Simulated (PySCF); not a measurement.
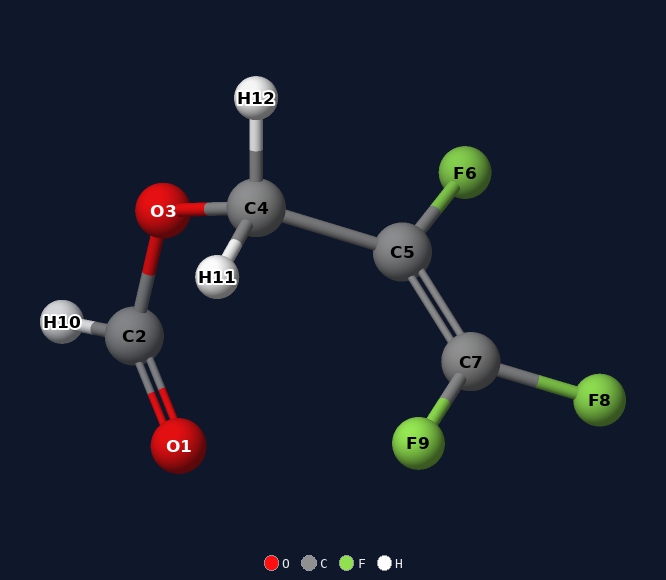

Computed geometry: GFN2-xTB optimisation. No frequency run is at hand to confirm it as a minimum. Electric field gradients from the ground-state density, PBE0/pcSseg-1 (PySCF 2.14.0), non-relativistic apart from any core potentials.

Give the largest field-gradient component, the quadrupole coupling constant and the asymmetry for 17O at O1 (Q = −25.6 mb), 17O at O3 (Q = −25.6 mb), 2H at H10 (Q = 2.86 mb), 2H at H11 (Q = 2.86 mb).

```
atom  V_zz (a.u.)  e²qQ/h (MHz)     η
  O1       −1.627          9.79  0.31
  O3        1.697        −10.21  0.34
 H10        0.277         0.186  0.03
 H11        0.283         0.190  0.09
```

Cost: the PBE0/pcSseg-1 NMR shielding run behind this (12 atoms in its input) took 37 s of wall time on one thread (processor not recorded).
